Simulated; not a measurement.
# Ga2B: a trial structure relaxed, part 2 of 3

Where does Ga2B go from the start given, YCd2 type (P-3m1, No. 164)?

DFT PBE, scalar-relativistic, plane waves, PAW. The steps go on from the part before.

### Step 4. The relaxation

input.yaml

```yaml
crystal:
  lattice:
    - [4.2519905188, 0.0, 0.0]
    - [-2.1259952594, 3.6823318059, 0.0]
    - [0.0, 0.0, 2.7588111741]
  atoms:
    - { symbol: Ga, position: [0.3333333333, 0.6666666667, 0.1973914701] }
    - { symbol: Ga, position: [0.6666666667, 0.3333333333, 0.8026085299] }
    - { symbol: B, position: [0.0, 0.0, 0.0] }
basis:
  ecutwfc: 420
kpoints:
  mp_grid: { grid: [12, 12, 16] }
hamiltonian:
  xc: pbe
scf:
  occupations: { method: gaussian, width: 0.1 }
output:
  forces: true
  stress: true
  eigenvalues: true
relax:
  adjacent_minimum: "off"
  f_tol: 0.01
  max_steps: 80
  cell: { stress_tol: 0.05 }
```

Command:

```bash
dft run input.yaml --threads 1 --pin off --max-ram 2560MiB --backend cpu --events-out ev --progress --plain --runs-dir out
```

Log:

```text
Warning: RAYON_NUM_THREADS=1 ignored (pool sized by the plan → 1); use --threads N
[... 9 set-up lines as earlier in the session ...]
Crystal: 3 atoms, lattice volume = 43.195 Å³
Basis set: ecut = 420 eV, 855 PW (Γ), exchange–correlation on 60×60×40 points (8 copies of the dense FFT grid, shifted against one another)
Bands: 19, of which v1, the nominal top of the filled ones, is band 15 counted from 1 (14 counted from 0)
[... 1 set-up line as earlier in the session ...]
Space group: P-3m1 (ITA 164), of the structure as read, at distance tolerance 3.5e-5 Å
k-points: 255 of 2304
[... 8 set-up lines as earlier in the session ...]
SCF iter   1: F=—  HF=-7719.256158 eV  |F-HF|=—  |Δ(HF+E_count)|=         —  Δρ=2.07e-3  dr2=3.34e-3  ethr=1.77e-3  ⟨swp⟩=5.1  Hψ=21485  notcnv=0
preconditioner: auto → none  [metal: Δε(μ)=0.025 eV  Ē_g=15.518 eV  σ=0.100 eV  W_gap=0.14  n_scr=8 (ndim 8)  ℏωp=30.4 eV  f_vac=0.000  D(μ)=1.10/eV (n_scr^D=6)  sad-step TF]
SCF iter   2: F=—  HF=-7719.254934 eV  |F-HF|=—  |Δ(HF+E_count)|=   1.22e-3  Δρ=1.14e-3  dr2=6.85e-4  ethr=1.15e-5  ⟨swp⟩=2.3  Hψ=10267  notcnv=0
SCF iter   3: F=—  HF=-7719.254895 eV  |F-HF|=—  |Δ(HF+E_count)|=   3.96e-5  Δρ=5.66e-4  dr2=1.03e-4  ethr=2.36e-6  ⟨swp⟩=2.0  Hψ=8453  notcnv=0
SCF iter   4: F=—  HF=-7719.254841 eV  |F-HF|=—  |Δ(HF+E_count)|=   5.40e-5  Δρ=1.71e-4  dr2=8.47e-6  ethr=3.57e-7  ⟨swp⟩=2.0  Hψ=8377  notcnv=0
SCF iter   5: F=—  HF=-7719.254850 eV  |F-HF|=—  |Δ(HF+E_count)|=   8.65e-6  Δρ=2.12e-5  dr2=9.13e-8  ethr=2.92e-8  ⟨swp⟩=2.2  Hψ=8358  notcnv=0
SCF iter   6: F=-7719.254850 eV  HF=-7719.254850 eV  |F-HF|=3.49e-9  |Δ(HF+E_count)|=   9.47e-8  Δρ=5.80e-6  dr2=7.74e-9  ethr=3.15e-10  ⟨swp⟩=5.3  Hψ=19174  notcnv=0
SCF 1 converged in 6 iterations: F = -7719.254850 eV  dr2 = 7.74e-9
relax step   1: F+E_penalty+E_count = -7719.25484964 eV  Δ(F+E_penalty+E_count) = +0.000e0 eV  max|allowed force component| = 1.375e-2 eV/Å  Δτ_max = 0.0000 Å  P = +0.281 GPa  Ω = 43.195 Å³  (6 SCF iters, dr2 threshold 1.00e-7 eV, accepted)
Crystal: 3 atoms, lattice volume = 43.605 Å³
Basis set: ecut = 420 eV, 831 PW (Γ), exchange–correlation on 60×60×40 points (8 copies of the dense FFT grid, shifted against one another)
[... 2 set-up lines as earlier in the session ...]
iter 1 solved again at ethr=1.62e-5 eV; its pass at ethr=3.10e-3 eV (dr2=4.71e-3 eV) is discarded
SCF iter   1: F=—  HF=-7719.313581 eV  |F-HF|=—  |Δ(HF+E_count)|=         —  Δρ=2.87e-3  dr2=4.81e-3  ethr=1.62e-5  ⟨swp⟩=2.0  Hψ=30071  notcnv=0
preconditioner: auto → none  [metal: Δε(μ)=0.006 eV  Ē_g=15.424 eV  σ=0.100 eV  W_gap=0.04  n_scr=8 (ndim 8)  ℏωp=30.3 eV  f_vac=0.000  D(μ)=1.15/eV (n_scr^D=6)]
SCF iter   2: F=—  HF=-7719.312613 eV  |F-HF|=—  |Δ(HF+E_count)|=   9.68e-4  Δρ=1.31e-3  dr2=1.05e-3  ethr=1.62e-5  ⟨swp⟩=2.0  Hψ=5741  notcnv=0
SCF iter   3: F=—  HF=-7719.312413 eV  |F-HF|=—  |Δ(HF+E_count)|=   1.99e-4  Δρ=5.92e-4  dr2=1.79e-4  ethr=3.63e-6  ⟨swp⟩=2.0  Hψ=5713  notcnv=0
SCF iter   4: F=—  HF=-7719.312384 eV  |F-HF|=—  |Δ(HF+E_count)|=   2.99e-5  Δρ=2.19e-4  dr2=2.19e-5  ethr=6.18e-7  ⟨swp⟩=2.3  Hψ=8598  notcnv=0
SCF iter   5: F=—  HF=-7719.312381 eV  |F-HF|=—  |Δ(HF+E_count)|=   2.95e-6  Δρ=5.69e-5  dr2=1.00e-6  ethr=7.57e-8  ⟨swp⟩=2.6  Hψ=8654  notcnv=0
SCF iter   6: F=-7719.312381 eV  HF=-7719.312381 eV  |F-HF|=8.79e-9  |Δ(HF+E_count)|=   3.44e-7  Δρ=6.68e-6  dr2=1.54e-8  ethr=1.03e-9  ⟨swp⟩=5.7  Hψ=22413  notcnv=0
SCF 2 converged in 6 iterations: F = -7719.312381 eV  dr2 = 1.54e-8
relax step   2: F+E_penalty+E_count = -7719.31238096 eV  Δ(F+E_penalty+E_count) = -5.753e-2 eV  max|allowed force component| = 1.207e-1 eV/Å  Δτ_max = 0.0096 Å  P = -0.084 GPa  Ω = 43.605 Å³  energy of the carried Pulay correction = -2.557e-4 eV  (6 SCF iters, dr2 threshold 3.00e-7 eV, accepted)
Crystal: 3 atoms, lattice volume = 43.151 Å³
Basis set: ecut = 420 eV, 837 PW (Γ), exchange–correlation on 60×60×40 points (8 copies of the dense FFT grid, shifted against one another)
iter 1 solved again at ethr=7.29e-5 eV; its pass at ethr=3.10e-3 eV (dr2=2.11e-2 eV) is discarded
SCF iter   1: F=—  HF=-7719.447814 eV  |F-HF|=—  |Δ(HF+E_count)|=         —  Δρ=7.83e-3  dr2=2.13e-2  ethr=7.29e-5  ⟨swp⟩=2.0  Hψ=33380  notcnv=0
preconditioner: auto → none  [metal: Δε(μ)=0.010 eV  Ē_g=15.405 eV  σ=0.100 eV  W_gap=0.06  n_scr=8 (ndim 8)  ℏωp=30.4 eV  f_vac=0.000  D(μ)=1.23/eV (n_scr^D=8)]
SCF iter   2: F=—  HF=-7719.444319 eV  |F-HF|=—  |Δ(HF+E_count)|=   3.49e-3  Δρ=3.74e-3  dr2=4.99e-3  ethr=7.29e-5  ⟨swp⟩=2.0  Hψ=6915  notcnv=0
SCF iter   3: F=—  HF=-7719.443408 eV  |F-HF|=—  |Δ(HF+E_count)|=   9.10e-4  Δρ=2.05e-3  dr2=5.29e-4  ethr=1.72e-5  ⟨swp⟩=2.0  Hψ=5750  notcnv=0
SCF iter   4: F=—  HF=-7719.443597 eV  |F-HF|=—  |Δ(HF+E_count)|=   1.88e-4  Δρ=2.96e-4  dr2=1.58e-5  ethr=1.82e-6  ⟨swp⟩=2.1  Hψ=8056  notcnv=0
SCF iter   5: F=—  HF=-7719.443614 eV  |F-HF|=—  |Δ(HF+E_count)|=   1.74e-5  Δρ=7.41e-5  dr2=1.40e-6  ethr=5.47e-8  ⟨swp⟩=2.0  Hψ=8538  notcnv=0
SCF iter   6: F=-7719.443614 eV  HF=-7719.443615 eV  |F-HF|=2.21e-7  |Δ(HF+E_count)|=   4.81e-7  Δρ=1.73e-5  dr2=1.10e-7  ethr=1.03e-9  ⟨swp⟩=7.9  Hψ=28730  notcnv=0
SCF 3 converged in 6 iterations: F = -7719.443614 eV  dr2 = 1.10e-7
relax step   3: F+E_penalty+E_count = -7719.44361435 eV  Δ(F+E_penalty+E_count) = -1.312e-1 eV  max|allowed force component| = 1.048e-2 eV/Å  Δτ_max = 0.0906 Å  P = +0.390 GPa  Ω = 43.151 Å³  energy of the carried Pulay correction = +2.768e-5 eV  (6 SCF iters, dr2 threshold 3.00e-7 eV, accepted)
[... from here on, the SCF cycles and remarks between the steps are left out ...]
relax step   4: F+E_penalty+E_count = -7719.58405925 eV  Δ(F+E_penalty+E_count) = -1.404e-1 eV  max|allowed force component| = 1.204e-1 eV/Å  Δτ_max = 0.0429 Å  P = +0.882 GPa  Ω = 42.741 Å³  energy of the carried Pulay correction = +2.859e-4 eV  (6 SCF iters, dr2 threshold 3.00e-7 eV, accepted)
relax step   5: F+E_penalty+E_count = -7719.76637949 eV  Δ(F+E_penalty+E_count) = -1.823e-1 eV  max|allowed force component| = 1.018e-1 eV/Å  Δτ_max = 0.0103 Å  P = +1.288 GPa  Ω = 42.313 Å³  energy of the carried Pulay correction = +5.584e-4 eV  (5 SCF iters, dr2 threshold 3.00e-7 eV, accepted)
relax step   6: F+E_penalty+E_count = -7719.93386278 eV  Δ(F+E_penalty+E_count) = -1.675e-1 eV  max|allowed force component| = 2.248e-1 eV/Å  Δτ_max = 0.0134 Å  P = +1.322 GPa  Ω = 41.810 Å³  energy of the carried Pulay correction = +8.825e-4 eV  (6 SCF iters, dr2 threshold 3.00e-7 eV, accepted)
relax step   7: F+E_penalty+E_count = -7720.03722125 eV  Δ(F+E_penalty+E_count) = -1.034e-1 eV  max|allowed force component| = 5.067e-1 eV/Å  Δτ_max = 0.0629 Å  P = +2.107 GPa  Ω = 41.389 Å³  energy of the carried Pulay correction = +1.156e-3 eV  (6 SCF iters, dr2 threshold 3.00e-7 eV, accepted)
relax step   8: F+E_penalty+E_count = -7720.11979013 eV  Δ(F+E_penalty+E_count) = -8.257e-2 eV  max|allowed force component| = 1.426e-1 eV/Å  Δτ_max = 0.0482 Å  P = -0.983 GPa  Ω = 41.155 Å³  energy of the carried Pulay correction = +1.310e-3 eV  (6 SCF iters, dr2 threshold 3.00e-7 eV, accepted)
relax step   9: F+E_penalty+E_count = -7720.12082651 eV  Δ(F+E_penalty+E_count) = -1.036e-3 eV  max|allowed force component| = 8.635e-2 eV/Å  Δτ_max = 0.0149 Å  P = +1.297 GPa  Ω = 40.375 Å³  energy of the carried Pulay correction = +1.827e-3 eV  (6 SCF iters, dr2 threshold 3.00e-7 eV, accepted)
relax step  10: F+E_penalty+E_count = -7720.12321109 eV  Δ(F+E_penalty+E_count) = -2.385e-3 eV  max|allowed force component| = 7.541e-3 eV/Å  Δτ_max = 0.0042 Å  P = -0.069 GPa  Ω = 40.854 Å³  energy of the carried Pulay correction = +1.508e-3 eV  (5 SCF iters, dr2 threshold 3.00e-7 eV, accepted)
relax step  11: F+E_penalty+E_count = -7720.12323931 eV  Δ(F+E_penalty+E_count) = -2.822e-5 eV  max|allowed force component| = 3.823e-4 eV/Å  Δτ_max = 0.0007 Å  P = -0.011 GPa  Ω = 40.834 Å³  energy of the carried Pulay correction = +1.521e-3 eV  (4 SCF iters, dr2 threshold 4.50e-8 eV, accepted)
relax step  12: F+E_penalty+E_count = -7720.31222401 eV  Δ(F+E_penalty+E_count) = -1.890e-1 eV  max|allowed force component| = 5.312e-3 eV/Å  Δτ_max = 0.0000 Å  P = +4.667 GPa  Ω = 40.834 Å³  stress off target by 1.32e1 GPa  SCF on the basis re-selected at this cell (its energy is not comparable with the rows above)  (9 SCF iters)
relax step  13: F+E_penalty+E_count = -7720.42428186 eV  Δ(F+E_penalty+E_count) = -1.121e-1 eV  max|allowed force component| = 7.064e-3 eV/Å  Δτ_max = 0.0046 Å  P = +3.610 GPa  Ω = 41.347 Å³  energy of the carried Pulay correction = -3.262e-4 eV  (5 SCF iters, dr2 threshold 3.00e-7 eV, accepted)
relax step  14: F+E_penalty+E_count = -7720.50795077 eV  Δ(F+E_penalty+E_count) = -8.367e-2 eV  max|allowed force component| = 4.314e-3 eV/Å  Δτ_max = 0.0051 Å  P = +2.664 GPa  Ω = 41.925 Å³  energy of the carried Pulay correction = -6.902e-4 eV  (5 SCF iters, dr2 threshold 3.00e-7 eV, accepted)
relax step  15: F+E_penalty+E_count = -7720.55880911 eV  Δ(F+E_penalty+E_count) = -5.086e-2 eV  max|allowed force component| = 2.963e-2 eV/Å  Δτ_max = 0.0065 Å  P = +1.170 GPa  Ω = 42.822 Å³  energy of the carried Pulay correction = -1.252e-3 eV  (5 SCF iters, dr2 threshold 3.00e-7 eV, accepted)
relax step  16: F+E_penalty+E_count = -7720.58361081 eV  Δ(F+E_penalty+E_count) = -2.480e-2 eV  max|allowed force component| = 3.480e-2 eV/Å  Δτ_max = 0.0027 Å  P = +0.197 GPa  Ω = 43.485 Å³  energy of the carried Pulay correction = -1.657e-3 eV  (4 SCF iters, dr2 threshold 3.00e-7 eV, accepted)
relax step  17: F+E_penalty+E_count = -7720.58522094 eV  Δ(F+E_penalty+E_count) = -1.610e-3 eV  max|allowed force component| = 1.149e-2 eV/Å  Δτ_max = 0.0023 Å  P = -0.002 GPa  Ω = 43.573 Å³  energy of the carried Pulay correction = -1.705e-3 eV  (5 SCF iters, dr2 threshold 3.00e-7 eV, accepted)
relax step  18: F+E_penalty+E_count = -7720.58570576 eV  Δ(F+E_penalty+E_count) = -4.848e-4 eV  max|allowed force component| = 1.506e-2 eV/Å  Δτ_max = 0.0018 Å  P = -0.049 GPa  Ω = 43.534 Å³  energy of the carried Pulay correction = -1.683e-3 eV  (4 SCF iters, dr2 threshold 3.00e-7 eV, accepted)
relax step  19: F+E_penalty+E_count = -7720.58584586 eV  Δ(F+E_penalty+E_count) = -1.401e-4 eV  max|allowed force component| = 1.822e-3 eV/Å  Δτ_max = 0.0012 Å  P = -0.010 GPa  Ω = 43.548 Å³  energy of the carried Pulay correction = -1.692e-3 eV  (4 SCF iters, dr2 threshold 1.29e-7 eV, accepted)
relax step  20: F+E_penalty+E_count = -7720.59811143 eV  Δ(F+E_penalty+E_count) = -1.227e-2 eV  max|allowed force component| = 8.739e-4 eV/Å  Δτ_max = 0.0000 Å  P = +0.395 GPa  Ω = 43.548 Å³  stress off target by 1.15e0 GPa  SCF on the basis re-selected at this cell (its energy is not comparable with the rows above)  (8 SCF iters)
relax step  21: F+E_penalty+E_count = -7720.59939042 eV  Δ(F+E_penalty+E_count) = -1.279e-3 eV  max|allowed force component| = 3.366e-3 eV/Å  Δτ_max = 0.0017 Å  P = -0.034 GPa  Ω = 43.856 Å³  energy of the carried Pulay correction = -2.026e-4 eV  (4 SCF iters, dr2 threshold 3.00e-7 eV, accepted)
relax step  22: F+E_penalty+E_count = -7720.59946030 eV  Δ(F+E_penalty+E_count) = -6.987e-5 eV  max|allowed force component| = 8.529e-4 eV/Å  Δτ_max = 0.0002 Å  P = +0.007 GPa  Ω = 43.855 Å³  energy of the carried Pulay correction = -2.045e-4 eV  (4 SCF iters, dr2 threshold 6.49e-8 eV, accepted)
iter 1 solved again at ethr=2.08e-7 eV; its pass at ethr=3.10e-3 eV (dr2=6.02e-5 eV) is discarded
SCF iter   1: F=—  HF=-7720.599613 eV  |F-HF|=—  |Δ(HF+E_count)|=         —  Δρ=1.48e-4  dr2=2.39e-7  ethr=2.08e-7  ⟨swp⟩=2.7  Hψ=31918  notcnv=0
preconditioner: auto → none  [metal: Δε(μ)=0.007 eV  Ē_g=16.028 eV  σ=0.100 eV  W_gap=0.04  n_scr=8 (ndim 8)  ℏωp=30.2 eV  f_vac=0.000  D(μ)=1.07/eV (n_scr^D=2)]
SCF iter   2: F=—  HF=-7720.599661 eV  |F-HF|=—  |Δ(HF+E_count)|=   4.83e-5  Δρ=7.41e-5  dr2=7.15e-8  ethr=8.25e-10  ⟨swp⟩=2.3  Hψ=8442  notcnv=0
SCF iter   3: F=—  HF=-7720.599676 eV  |F-HF|=—  |Δ(HF+E_count)|=   1.45e-5  Δρ=9.62e-6  dr2=3.78e-8  ethr=2.47e-10  ⟨swp⟩=2.0  Hψ=8513  notcnv=0
SCF iter   4: F=—  HF=-7720.599676 eV  |F-HF|=—  |Δ(HF+E_count)|=   1.13e-7  Δρ=6.43e-7  dr2=2.00e-10  ethr=1.30e-10  ⟨swp⟩=2.0  Hψ=8495  notcnv=0
SCF iter   5: F=-7720.599676 eV  HF=-7720.599676 eV  |F-HF|=1.03e-10  |Δ(HF+E_count)|=  1.34e-10  Δρ=3.27e-7  dr2=2.15e-11  ethr=1.00e-12  ⟨swp⟩=5.5  Hψ=20848  notcnv=0
SCF 23 converged in 5 iterations: F = -7720.599676 eV  dr2 = 2.15e-11
relax step  23: F+E_penalty+E_count = -7720.59967581 eV  Δ(F+E_penalty+E_count) = -2.155e-4 eV  max|allowed force component| = 9.076e-4 eV/Å  Δτ_max = 0.0000 Å  P = +0.004 GPa  Ω = 43.855 Å³  stress off target by 4.72e-3 GPa  SCF on the basis re-selected at this cell (its energy is not comparable with the rows above)  (5 SCF iters)
basis re-selected at this cell: Δ(F+E_penalty+E_count) = -2.155e-4 eV, ΔP = -0.002 GPa vs the last step (what re-selecting the basis moved, of the pressure what is left beyond the Pulay correction that the steps carried, after the strain that the cell walked since its last selection, with what the two solves' SCF thresholds leave and, on support functions, any second-order correction that the steps lacked; it is no measure of the basis error at this ecutwfc). This SCF's stress stands 4.72e-3 GPa from its target on what of the cell is left free (relax.cell.stress_tol is 5.00e-2 GPa) and its largest allowed force component is 9.08e-4 eV/Å (relax.f_tol is 1.00e-2 eV/Å): within both
SCF converged after 5 iterations
Free energy (F): -7720.599676 eV
Harris-Foulkes:  -7720.599676 eV  (|F-HF|=1.03e-10)
Internal energy: -7720.594323 eV  (E = F + TS)
E sigma→0 (E₀):  -7720.596999 eV
Entropy (-TS):   -0.005353 eV (-1.784 meV/atom)
Fermi energy:    9.546481 eV
--- Per-component energies (eV) ---
  E_band       = -54.456122
  E_kinetic    = 275.897005
  E_local      = -3679.162587  (includes V_loc(G=0)·N_el)
  E_nonlocal   = 859.821388
  E_hartree    = 1731.496969
  E_xc         = -169.507148
  E_vxc        = -153.004421  (∫ρ·V_xc dr)
  E_paw        = -4053.798839  (= ΣΔE_a)
  E_vpaw       = -821.001415  (= ΣTr[D̂ρ^β])
  E_aug_tail   = -0.000220  (compensation charges beyond the density's cutoff)
  E_ewald      = -2685.340890
  E_smearing   = -0.005353  (= −TS)
  E_closure    = 0.000000  (closes the sum)
  Σ components = -7720.599676   (vs F -7720.599676, Δ=0.00e0)
--- Forces (eV/Å), atoms counted from 1 ---
  atom   1  Ga     0.00000000     0.00000000    -0.00090764
  atom   2  Ga    -0.00000000    -0.00000000     0.00090764
  atom   3  B      0.00000000    -0.00000000     0.00000000
  max |Σ_I F_I| component: 3.25e-19 eV/Å
--- Stress (GPa, compression-positive) ---
        0.004326       0.000000       0.000000
        0.000000       0.004326       0.000000
        0.000000       0.000000       0.004720
  P = ⅓ Tr σ = 0.0045 GPa (0.045 kbar)
--- Band table (eV; the first three rows and the last of 255) ---
  k-point 0: bands = ["-5.1019", "-5.0393", "-5.0393", "-5.0093", "-5.0093", "-4.9177", "-4.9177", "-4.8983", "-4.8104", "-4.8104", "-2.4873", "5.6814", "6.2218", "10.7990", "10.7990", "14.2312", "14.2312", "15.4561", "17.3683"]
  k-point 1: bands = ["-5.0997", "-5.0480", "-5.0480", "-5.0003", "-5.0003", "-4.9199", "-4.9199", "-4.8994", "-4.8085", "-4.8085", "-2.4628", "5.0283", "6.9221", "10.8028", "10.8028", "14.2612", "14.2612", "15.4719", "17.3613"]
  k-point 2: bands = ["-5.0931", "-5.0621", "-5.0621", "-4.9877", "-4.9877", "-4.9233", "-4.9233", "-4.9031", "-4.8039", "-4.8039", "-2.3901", "4.2191", "7.8723", "10.8140", "10.8140", "14.3503", "14.3503", "15.5181", "17.3298"]
  k-point 254: bands = ["-5.1216", "-5.0580", "-5.0580", "-4.9475", "-4.9258", "-4.9088", "-4.9088", "-4.8923", "-4.8595", "-4.8595", "3.4680", "3.9557", "3.9557", "7.0304", "7.0304", "7.0343", "17.7633", "18.2633", "18.2633"]
--- Relaxed structure (20 steps of the walk, 20 accepted, 3 SCFs on fresh bases) ---
  F+E_penalty+E_count = -7720.59967581 eV   max|allowed force component| = 9.076e-4 eV/Å   (the final SCF, on the basis selected at the relaxed cell)
  cell:  # Å, volume = 43.8550 Å³
    - [3.4305195959011314, 3.1119010706990913e-34, -3.1119010706990914e-33]
    - [-1.7152597979505657, 2.9709171182307066, -8.213371471824558e-33]
    - [-2.0190890380907737e-33, -7.319197763079056e-33, 4.3029752702457875]
  atoms:
    - { symbol: Ga, position: [0.3333333333333333, 0.6666666666666666, 0.24243718433780723] }
    - { symbol: Ga, position: [0.6666666666666665, 0.3333333333333333, 0.7575628156621926] }
    - { symbol: B, position: [3.1363972267997054e-35, 3.268869506295611e-35, 1.6472184286297693e-83] }
```

Run time: 5.3 min. Hardware: 1 thread of Arm Neoverse V1, shared host; peak memory 0.47 GiB.

Step by step:

```csv
step,E - E(step 1) (eV/cell),largest force component (eV/Å),pressure (GPa),volume (Å³)
1,0.0000,0.0137,0.28,43.20
2,-0.0575,0.1207,-0.08,43.61
3,-0.1888,0.0105,0.39,43.15
4,-0.3292,0.1204,0.88,42.74
5,-0.5115,0.1018,1.29,42.31
6,-0.6790,0.2248,1.32,41.81
7,-0.7824,0.5067,2.11,41.39
8,-0.8649,0.1426,-0.98,41.16
9,-0.8660,0.0864,1.30,40.37
10,-0.8684,0.0075,-0.07,40.85
11,-0.8684,0.0004,-0.01,40.83
12,-1.0574,0.0053,4.67,40.83
13,-1.1694,0.0071,3.61,41.35
14,-1.2531,0.0043,2.66,41.93
15,-1.3040,0.0296,1.17,42.82
16,-1.3288,0.0348,0.20,43.49
17,-1.3304,0.0115,0.00,43.57
18,-1.3309,0.0151,-0.05,43.53
19,-1.3310,0.0018,-0.01,43.55
20,-1.3433,0.0009,0.39,43.55
21,-1.3445,0.0034,-0.03,43.86
22,-1.3446,0.0009,0.01,43.86
23,-1.3448,0.0009,0.00,43.86
```

Step 1 is the start. Steps 12, 20, 23 each repeat the geometry before them on a plane-wave basis chosen anew, so the energy can jump there without any move.

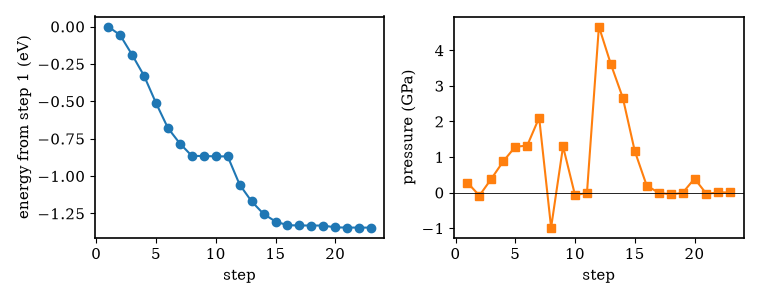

Energy and pressure along the relaxation.

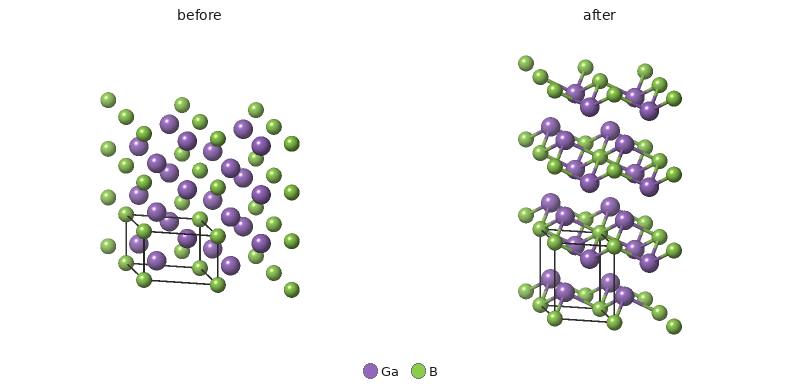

The structure before (left) and after (right) the relaxation, drawn at the same scale.

|  | before | after | change |
| --- | --- | --- | --- |
| a (Å) | 4.252 | 3.431 | -19.3 % |
| b (Å) | 4.252 | 3.431 | -19.3 % |
| c (Å) | 2.759 | 4.303 | +56.0 % |
| volume (Å³/atom) | 14.40 | 14.62 | +1.5 % |
| shortest distance (Å) | 2.515 | 2.239 | -11.0 % |
| space group (0.01 Å) | P-3m1 | P-3m1 | same |

The run keeps the 12 symmetry operations of the start, so it could not have lowered the symmetry.

### Step 5. Relaxing again on a mesh for the new cell

input.yaml

```yaml
crystal:
  lattice:
    - [3.4305195959, 0.0, 0.0]
    - [-1.715259798, 2.9709171182, 0.0]
    - [0.0, 0.0, 4.3029752702]
  atoms:
    - { symbol: Ga, position: [0.3333333333, 0.6666666667, 0.2424371843] }
    - { symbol: Ga, position: [0.6666666667, 0.3333333333, 0.7575628157] }
    - { symbol: B, position: [0.0, 0.0, 0.0] }
basis:
  ecutwfc: 420
kpoints:
  mp_grid: { grid: [18, 18, 12] }
hamiltonian:
  xc: pbe
scf:
  occupations: { method: gaussian, width: 0.1 }
output:
  forces: true
  stress: true
  eigenvalues: true
relax:
  adjacent_minimum: "off"
  f_tol: 0.01
  max_steps: 80
  cell: { stress_tol: 0.05 }
```

Command:

```bash
dft run input.yaml --threads 1 --pin off --max-ram 2560MiB --backend cpu --events-out ev --progress --plain --runs-dir out
```

Log, cut to the lines that bear on the results:

```text
Warning: RAYON_NUM_THREADS=1 ignored (pool sized by the plan → 1); use --threads N
[...]
[... 4 set-up lines as earlier in the session ...]
[...]
Crystal: 3 atoms, lattice volume = 43.855 Å³
[...]
  cell:  # Å, volume = 43.7862 Å³
    - [3.422850942094729, 2.8802970643807578e-11, 7.417638346925102e-20]
    - [-1.7114254710723085, 2.9642758692071323, 7.166505693686429e-31]
    - [9.304104954904483e-20, 5.3717275004908944e-20, 4.315497282473353]
  atoms:
    - { symbol: Ga, position: [0.33333333333333326, 0.6666666666666665, 0.24332529345555307] }
    - { symbol: Ga, position: [0.6666666666666666, 0.33333333333333326, 0.7566747065444468] }
    - { symbol: B, position: [-5.472702973945548e-35, -2.8361422319448654e-35, 2.4865610723470404e-36] }
```

Run time: 53 s. Hardware: 1 thread of Arm Neoverse V1, shared host; peak memory 0.6 GiB.

The steps of the relaxation:

```csv
step,E - E(step 1) (eV/cell),largest force component (eV/Å),pressure (GPa),volume (Å³)
1,0.0000,0.0267,-0.07,43.86
2,-0.0004,0.0022,-0.01,43.79
3,-0.0004,0.0021,-0.01,43.79
```

Step 1 is the start. Step 3 repeats the geometry before it on a plane-wave basis chosen anew for that cell, so its energy need not be comparable with the rows above.

|  | before | after | change |
| --- | --- | --- | --- |
| a (Å) | 3.431 | 3.423 | -0.2 % |
| b (Å) | 3.431 | 3.423 | -0.2 % |
| c (Å) | 4.303 | 4.315 | +0.3 % |
| volume (Å³/atom) | 14.62 | 14.60 | -0.2 % |
| shortest distance (Å) | 2.239 | 2.238 | 0.0 % |
| space group (0.01 Å) | P-3m1 | P-3m1 | same |

The run keeps the 12 symmetry operations of the start, so it could not have lowered the symmetry.

[end of part 2 of 3]
